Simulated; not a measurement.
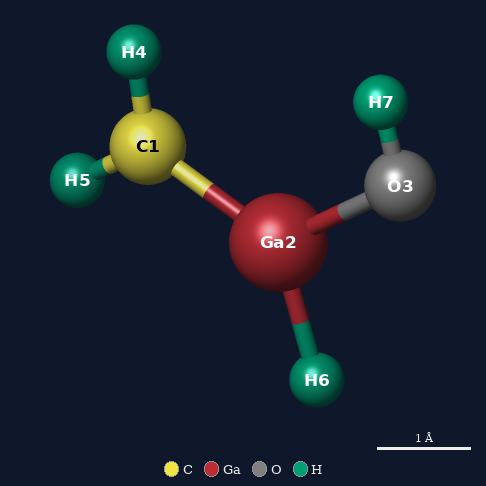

The atoms are numbered. Charge −1, singlet. The geometry was computed by an optimisation with PBE0-D4/def2-TZVPD. No frequency run is at hand to confirm it as a minimum.

Give the bond lengths.

| bond | length (Å) |
| --- | --- |
| C1–Ga2 | 1.839 |
| C1–H4 | 1.089 |
| C1–H5 | 1.089 |
| Ga2–O3 | 1.868 |
| Ga2–H6 | 1.590 |
| O3–H7 | 0.959 |

The PBE0-D4/def2-TZVPD relaxation behind this (7 atoms in its input) needed 44 s (wall time) on 2 threads of Arm Neoverse V1. The host was shared, and the program was a development build.
